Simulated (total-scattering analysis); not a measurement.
# Fcc Ni from 200 to 1590 K: peaks of G(r) and thermal motion

500 atoms of fcc Ni were heated step by step at zero pressure. The method: classical molecular dynamics, ADP Ni potential (Mishin, Mehl and Papaconstantopoulos, Acta Mater. 53, 4029 (2005)). On the left stands the X-ray G(r) at three temperatures, each an average over 5.2 ps, on the right the mean square displacement along one direction. The run at 2240 K is left out, neither a sound crystal nor a full liquid.

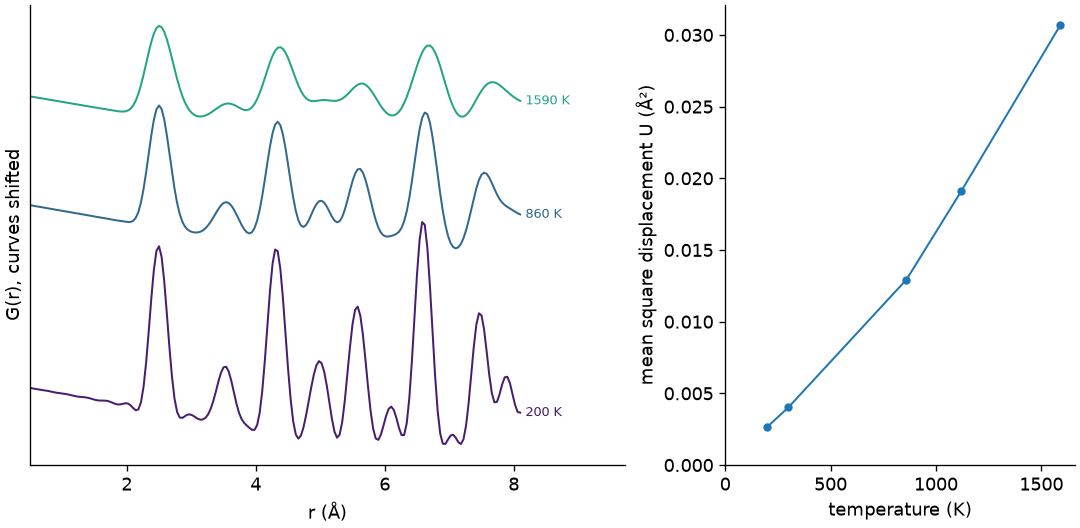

The peaks of G(r) are the distances between atoms; small ripples between them can come from the limited range of Q. Heating makes them wider and lower, since every atom swings further: U of Ni grows from 0.0027 Å² at 200 K to 0.031 Å² at 1590 K. Over that range T rises 8.0-fold and U 11.5-fold, more than in proportion, since the vibrations aren't quite harmonic. The motion is classical, so U goes to zero with the temperature; real atoms keep their zero-point motion. None of the runs shown melted in its few picoseconds. A small perfect crystal without a surface can be heated well beyond its melting point before it melts.

Values given without a source come from calculations.

Run time: 51 s on 1 thread of Arm Neoverse V1, shared host (LAMMPS, dynamics of 29001 steps in all, Ni, 500 atoms).
